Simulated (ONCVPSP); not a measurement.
# An ONCV potential for gallium, from input to tests

Task: generate the file, and judge it by its errors in other configurations, its logarithmic derivatives, its ghosts and its cutoff.

Method: ONCVPSP 4.0.1.1 (patched build), LDA (Perdew-Wang 92), scalar-relativistic.

## (1) Starting point

The settings as typed:

| Quantity | Value |
| --- | --- |
| element | gallium (Ga, Z = 31) |
| type | optimised norm-conserving Vanderbilt (ONCV) |
| frozen core | [Ar] |
| valence charge | 13 |
| reference configuration | 3d10 4s2 4p1 |
| partial waves | 4s: rc 1.95 bohr, ncon 4, nbas 7, qcut 2.6 1/bohr, 2 projectors, debl 3.8 Ha; 4p: rc 2.70 bohr, ncon 3, nbas 7, qcut 2.7 1/bohr, 3 projectors, debl 3.4 Ha; 3d: rc 0.65 bohr, ncon 4, nbas 6, qcut 15.6 1/bohr, local |
| local potential | the d channel |
| core correction | not asked for |

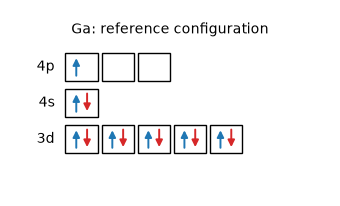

The outer shells as boxes. The arrows follow Hund's rule for the drawing; the calculation itself is spin-unpolarised.

## (2) Generating the potential

Contents of Ga.dat:

```
# ATOM AND REFERENCE CONFIGURATION
# atsym  z   nc   nv     iexc    psfile
  Ga 31.00    5    3  -001012      upf
#
#   n    l    f
    1    0    2.00
    2    0    2.00
    2    1    6.00
    3    0    2.00
    3    1    6.00
    3    2   10.00
    4    0    2.00
    4    1    1.00
#
# PSEUDOPOTENTIAL AND OPTIMIZATION
# lmax
    2
#
#   l,   rc,      ep,       ncon, nbas, qcut
    0    1.95    0.00    4    7    2.60
    1    2.70    0.00    3    7    2.70
    2    0.65    0.00    4    6   15.60
#
# LOCAL POTENTIAL
# lloc, lpopt,  rc(5),   dvloc0
    2    5    0.65    0.00
#
# VANDERBILT-KLEINMAN-BYLANDER PROJECTORs
# l, nproj, debl
    0    2    3.80
    1    3    3.40
    2    0    0.50
#
# MODEL CORE CHARGE
# icmod, fcfact, rcfact
    0    0.00    0.00
#
# LOG DERIVATIVE ANALYSIS
# epsh1, epsh2, depsh
   -2.00    5.00    0.02
#
# OUTPUT GRID
# rlmax, drl
    6.00    0.01
#
# TEST CONFIGURATIONS
# ncnf
    4
# nvcnf
#   n    l    f
    3
    3    2   10.00
    4    0    2.00
    4    1    0.00
#
    3
    3    2   10.00
    4    0    1.00
    4    1    0.00
#
    3
    3    2   10.00
    4    0    0.00
    4    1    0.00
#
    3
    3    2   10.00
    4    0    0.00
    4    1    3.00
#
```

Launch:

```sh
oncvpsp.x < Ga.dat > Ga.out
```

The output, Ga.out (without the consistency checks and plot data):

```text
ONCVPSP  (Optimized Norm-Conservinng Vanderbilt PSeudopotential)
scalar-relativistic version 4.0.1.1, modified

#   n    l    f        energy (Ha)
    1    0    2.00    -3.7523553E+02
    2    0    2.00    -4.6306341E+01
    2    1    6.00    -4.0358404E+01
    3    0    2.00    -5.4181433E+00
    3    1    6.00    -3.6256613E+00
    3    2   10.00    -7.1319787E-01
    4    0    2.00    -3.3700069E-01
    4    1    1.00    -1.0043957E-01

Reference configufation results
  iterations    30
  all-electron total energy (Ha)   -1.94112195D+03

Begin loop to  construct optimized pseudo wave functions
and semi-local pseudopoentials for all angular momenta

   Wellstate for l =  0  n =  6
     eigenvalue =   3.4630
     asymptotic potential =   3.9630
     half-point radius =  3.1278

Calculating optimized projector #   1

 for l=   0

    Fraction of norm inside rc  0.386341
    Optimizing pswf for qcut=   2.61 a_B^-1,  ecut=   3.41 Ha
    Residual kinetic energy error=  1.66D-02 Ha

    Energy error per electron        Cutoff
         Ha          eV             Ha
         0.01000     0.27211        4.20
         0.00100     0.02721       24.75
         0.00010     0.00272       31.36
         0.00001     0.00027       39.96

Calculating optimized projector #   2

 for l=   0

    Fraction of norm inside rc  0.139466
    Optimizing pswf for qcut=   2.61 a_B^-1,  ecut=   3.41 Ha
    Residual kinetic energy error=  2.74D-01 Ha

    Energy error per electron        Cutoff
         Ha          eV             Ha
         0.01000     0.27211       15.08
         0.00100     0.02721       35.82
         0.00010     0.00272       42.37
         0.00001     0.00027       46.93

   Wellstate for l =  1  n =  7
     eigenvalue =   3.2996
     asymptotic potential =   3.7996
     half-point radius =  4.4913

   Wellstate for l =  1  n =  9
     eigenvalue =   6.6996
     asymptotic potential =   7.1996
     half-point radius =  4.5968

Calculating optimized projector #   1

 for l=   1

    Fraction of norm inside rc  0.382160
    Optimizing pswf for qcut=   2.69 a_B^-1,  ecut=   3.63 Ha
    Residual kinetic energy error=  1.55D-05 Ha

    Energy error per electron        Cutoff
         Ha          eV             Ha
         0.01000     0.27211        1.38
         0.00100     0.02721        2.19
         0.00010     0.00272        2.91
         0.00001     0.00027        5.83

Calculating optimized projector #   2

 for l=   1

    Fraction of norm inside rc  0.203072
    Optimizing pswf for qcut=   2.69 a_B^-1,  ecut=   3.63 Ha
    Residual kinetic energy error=  3.22D-01 Ha

    Energy error per electron        Cutoff
         Ha          eV             Ha
         0.01000     0.27211        6.57
         0.00100     0.02721       10.68
         0.00010     0.00272       27.95
         0.00001     0.00027       49.24

Calculating optimized projector #   3

 for l=   1

    Fraction of norm inside rc  0.130906
    Optimizing pswf for qcut=   2.69 a_B^-1,  ecut=   3.63 Ha
    Residual kinetic energy error=  1.48D+00 Ha

    Energy error per electron        Cutoff
         Ha          eV             Ha
         0.01000     0.27211       11.97
         0.00100     0.02721       22.37
         0.00010     0.00272       39.23
         0.00001     0.00027       63.02

Calculating optimized projector #   1

 for l=   2

    Fraction of norm inside rc  0.438937
    Optimizing pswf for qcut=  15.63 a_B^-1,  ecut= 122.10 Ha
    Residual kinetic energy error=  3.62D-02 Ha

    Energy error per electron        Cutoff
         Ha          eV             Ha
         0.01000     0.27211      209.49
         0.00100     0.02721      277.16
         0.00010     0.00272      327.17

Construct Vanderbilt / Kleinmman-Bylander projectors

B matrix Hermiticity error, ll=   0
   1   2   -2.1442E-04

  Orthonormal projector coefficients  2.3695E+01  1.8985E+00

B matrix Hermiticity error, ll=   1
   1   2    5.7359E-05
   1   3    1.2806E-04
   2   3   -1.5120E-04

  Orthonormal projector coefficients  1.5272E+01  1.8281E+00  3.5124E-01

Pseudoatom total energy  -77.093633

Diagnostic tests using Vanderbilt-Kleinman-Bylander pseudopotentials
  1 or more projectors used as specified by nproj input data

   l    rcore       rmatch      e in        delta e   norm test  slope test

   0   1.9581979   2.0176530  -0.3370007  -0.0000015   1.0000228   1.0000419
   0   1.9581979   2.0176530   3.4629993   0.0000619   1.0002461   1.0002461

   1   2.7048771   2.7870030  -0.1004396   0.0000071   1.0000276   1.0003638
   1   2.7048771   2.7870030   3.2995604   0.0001129   1.0002087   1.0002087
   1   2.7048771   2.7870030   6.6995604   0.0003853   1.0000865   1.0000865

   2   0.6513706   0.6711476  -0.7131979   0.0000816   1.0000215   0.9999633

 Testing for bound ghosts
   n   l    E NL Schr. Eq   E Basis Diag.   E Cutoff

       0                      -12.962406     48.71  WARNING - GHOST(-)
   1   0       -0.337002       -0.332159     48.71

       1                       -2.118553     41.17  WARNING - GHOST(-)
   2   1       -0.100432       -0.096243     41.17

 Testing for highly-localized positive-energy ghosts
       l    <radius>/rc     E Basis Diag.   E Cutoff

       0        0.866526        7.188540     48.71  WARNING - GHOST(+)

Test configuration 0

   n   l     f        eae           eps        diff
   1   0  2.0000 -375.23552841
   2   0  2.0000  -46.30634082
   2   1  6.0000  -40.35840439
   3   0  2.0000   -5.41814329
   3   1  6.0000   -3.62566127
   3   2 10.0000   -0.71319787   -0.71311630    8.16D-05
   4   0  2.0000   -0.33700069   -0.33700218   -1.49D-06
   4   1  1.0000   -0.10043957   -0.10043244    7.13D-06

    Total energies and differences
      AE_ref= -1.94112195D+03  AE_tst= -1.94112195D+03  dif=  0.00D+00
      PS_ref= -7.70936332D+01  PS_tst= -7.70936332D+01  dif= -1.28D-13
      PSP excitation error=  1.28D-13

Test configuration 1

   n   l     f        eae           eps        diff
   1   0  2.0000 -375.54539847
   2   0  2.0000  -46.61323029
   2   1  6.0000  -40.66569455
   3   0  2.0000   -5.72570955
   3   1  6.0000   -3.93332765
   3   2 10.0000   -1.02004809   -1.01925416    7.94D-04
   4   0  2.0000   -0.61200832   -0.61236769   -3.59D-04

    Total energies and differences
      AE_ref= -1.94112195D+03  AE_tst= -1.94090577D+03  dif=  2.16D-01
      PS_ref= -7.70936332D+01  PS_tst= -7.68773119D+01  dif=  2.16D-01
      PSP excitation error= -1.41D-04

Test configuration 2

   n   l     f        eae           eps        diff
   1   0  2.0000 -375.99646883
   2   0  2.0000  -47.05440791
   2   1  6.0000  -41.10772807
   3   0  2.0000   -6.17060971
   3   1  6.0000   -4.37812580
   3   2 10.0000   -1.46049178   -1.45786125    2.63D-03
   4   0  1.0000   -0.97284790   -0.97339824   -5.50D-04

    Total energies and differences
      AE_ref= -1.94112195D+03  AE_tst= -1.94011573D+03  dif=  1.01D+00
      PS_ref= -7.70936332D+01  PS_tst= -7.60867362D+01  dif=  1.01D+00
      PSP excitation error= -6.82D-04

Test configuration 3

psatom: WARNING lschvkbb convergence error n,l,iter=   2   1   4
ea(ii),et,emin,emax -1.088947E-01 -1.197841E-01 -1.197841E-01 -1.197841E-01
run_config: WARNING for fully non-local PS atom, stg. 1
 WARNING no output for configuration 4

Test configuration 4

   n   l     f        eae           eps        diff
   1   0  2.0000 -375.37015375
   2   0  2.0000  -46.43507285
   2   1  6.0000  -40.48722426
   3   0  2.0000   -5.55220040
   3   1  6.0000   -3.75949739
   3   2 10.0000   -0.84324563   -0.84177205    1.47D-03
   4   1  3.0000   -0.15237572   -0.15223380    1.42D-04

    Total energies and differences
      AE_ref= -1.94112195D+03  AE_tst= -1.94062411D+03  dif=  4.98D-01
      PS_ref= -7.70936332D+01  PS_tst= -7.65965691D+01  dif=  4.97D-01
      PSP excitation error=  7.71D-04
```

Wall time 4.5 s (1 thread of Neoverse-N1, shared host).

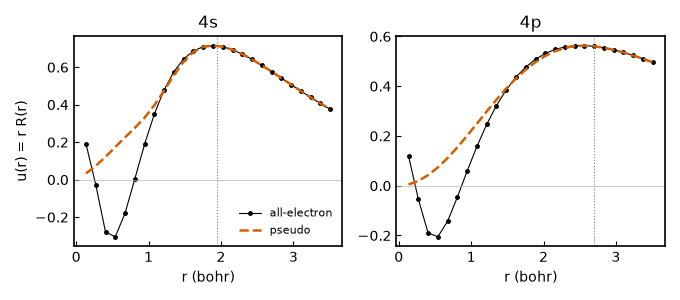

All-electron and pseudo partial waves (4s, 4p), with the matching radii dotted. The curves join 26 sampled radii, too few to resolve the innermost nodes.

## (3) The configuration tests of the same run

1 test gave no usable energy difference (3d10 4s0 4p0).

The tests as a table, with energies relative to 3d10 4s2 4p1.

```csv
valence configuration,charge,ΔE all-electron (eV),error AE − PS (meV)
3d10 4s2 4p0,+1,5.883,-3.8
3d10 4s1 4p0,+2,27.381,-19
3d10 4s0 4p3,0,13.547,+21
```

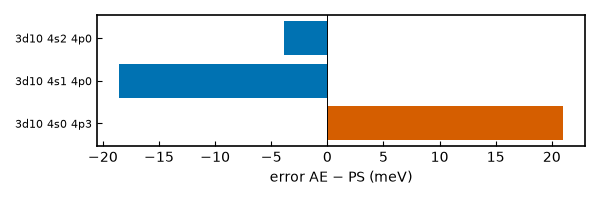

Error of the potential in each test configuration.

## (4) Scattering by logarithmic derivatives

Taken from the files of the generation run. The phase is arctan(r·R′/R) of the radial function R, unwrapped, with energies in Ha. A pole is an energy at which the radial function vanishes at the test radius. The pseudo phase is shifted by a multiple of π to meet the all-electron one at the reference energy. Levels narrower than the energy grid can be missing from the poles. The last column is the largest difference on the grid between −0.5 and +0.5 Ha.

| channel | radius (bohr) | reference (Ha) | poles AE | poles PS | window around the reference with phases within 0.05 rad (Ha) | largest difference near zero (rad) |
| --- | --- | --- | --- | --- | --- | --- |
| s | 1.98 | -0.34 | 1.39 | 1.38 | the whole range | 0.000 |
| p | 2.74 | -0.10 | 0.60, 3.92 | 0.60, 3.92 | the whole range | 0.000 |
| d | 0.66 | -0.71 | none | none | the whole range | 0.001 |

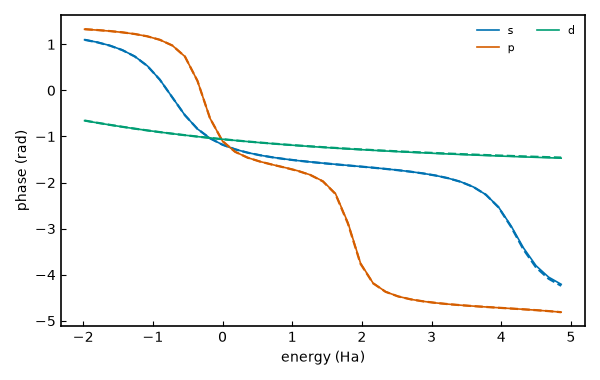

Phases by channel: all-electron solid, pseudo dashed.

## (5) Convergence and ghost test

Read off the output, the cutoffs (Ha) at which the residual kinetic energy of the hardest occupied pseudo-wave falls to 1 and 0.1 mHa per electron: 277 Ha and 327 Ha.

The program's own ghost test: GHOST(-) flagged for s at -352.7 eV, p at -57.6 eV; GHOST(+) flagged for s at 195.6 eV.

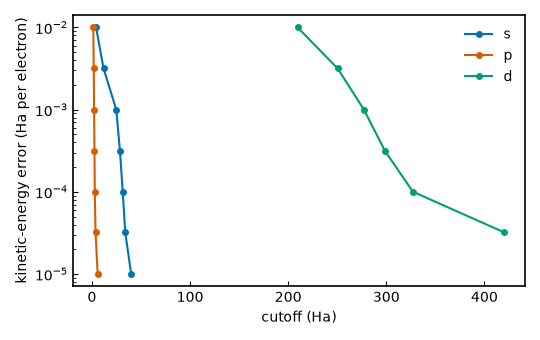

Convergence profile of the first projector's wave in each channel.

## (6) Summary of results

```
                                                quantity                                        value
  cutoffs for 1 and 0.1 mHa per electron, occupied waves                            277 Ha and 327 Ha
                                            bound ghosts              s at -352.73 eV, p at -57.65 eV
                                          GHOST(+) flags                                  s at 196 eV
                            largest test error (AE − PS)  +21 meV, for 3d10 4s0 4p3 (1 test unsolved)
largest phase difference near zero energy, channels read                                    0.001 rad
```

A bound ghost (s, p) makes it unfit for use: electrons can fall into a state that the atom doesn't have. The worst unpolarised test, 3d10 4s0 4p3, is off by 21 meV on 13.5 eV; by total energies transferability rates as good where solved. Atomic tests can pass in spite of a ghost, since they solve only for the levels asked. Of the tests 1 gave no usable energy difference, which is a warning in itself. It counts as very hard, with 277 Ha needed at the looser tolerance. At the looser tolerance the 3d wave is the slowest; 4s needs 25 Ha. Near zero energy the phases of the channels with partial waves agree within 0.001 rad. The program also flags highly localised states, GHOST(+) (s). These are tests on the free atom; a crystal test is still owed.
